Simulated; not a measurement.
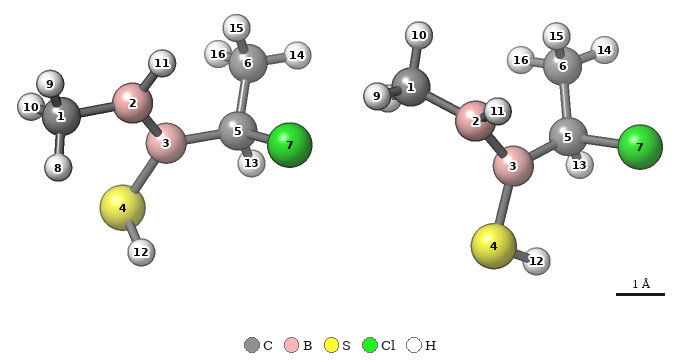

Two geometries of C3H9B2ClS, drawn at one scale. One is the start of a relaxation, the other its converged end. A ball-and-stick model, seen at a tilt.

All numbers below come from RKS PBE/STO-3G. Settings: no spin polarisation; force threshold 0.02 eV/Å; at most 40 steps.

> Which of the two is the end point?

The right one is the relaxed one. The run prepares the start of a later molecular dynamics calculation, from a guessed geometry. H8 moves most after the best rigid fit: 2.25 Å. Largest moves by element: H 2.25 Å, S 1.56 Å, C 0.80 Å, B 0.71 Å, Cl 0.42 Å. Some distances before and after: B3–S4 1.850 → 1.760 Å, C5–Cl7 1.816 → 1.890 Å, C1–H9 1.069 → 1.109 Å, C1–B2 1.616 → 1.580 Å. Bond angles that change, for instance: B3–C5–Cl7 111.4° → 102.6°, B2–C1–H8 107.5° → 115.9°, H8–C1–H9 115.7° → 108.6°. Among other motions, groups turn about B3–S4 by about 90°, B2–B3 by about 85°, C1–B2 by about 55°. The energy falls by 48.5 kcal/mol in 35 accepted moves (37 points after the start). The largest force component goes from 2.8 to 0.018 eV/Å. The line search rejected the trial steps at points 15, 25 of the run, counted from 0.

Limits of the set-up: STO-3G is a minimal basis, so the numbers are rough.

Time and hardware: the PBE/STO-3G relaxation behind this (16 atoms in its input) took 4 min of wall time on one thread (processor not recorded). Command: `dft run input.yaml --threads 1 --pin off --max-ram 2048MiB --backend cpu --events-out ev --progress --plain --runs-dir out`. The program was a development build.
